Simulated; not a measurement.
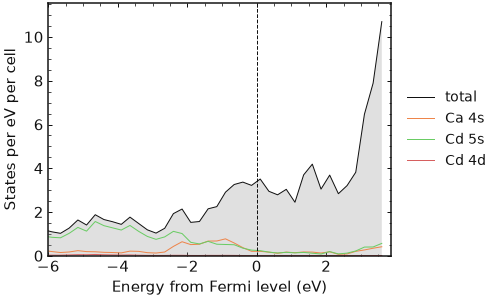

Density of states. Energies are counted from the Fermi level. The partial curves are projected on Löwdin-orthogonalised atomic shells; they sum to less than the total at higher energies, where shells without a projector contribute.

Calculation on CaCd2, space group Imma (No. 74), 6 atoms in the cell, a structure borrowed from another compound; a = 6.31 Å, b = 4.95 Å, c = 6.31 Å, α = 66.91°, β = 102.26°, γ = 113.09°.

DFT with r2SCAN, PAW plane waves, no spin polarisation, 8×8×8 k mesh, 500 eV cutoff.

### Metal or insulator, and how many states lie at the Fermi level?

It is a metal. The density of states at the Fermi level is about 3.4 per eV and cell (mean within 0.25 eV), or 0.56 per atom.

The structure was built from a prototype or by substitution, so it need not be a known phase.

The run behind this (6 atoms in its input) took 2.5 min on one thread (processor not recorded). The program was a development build.
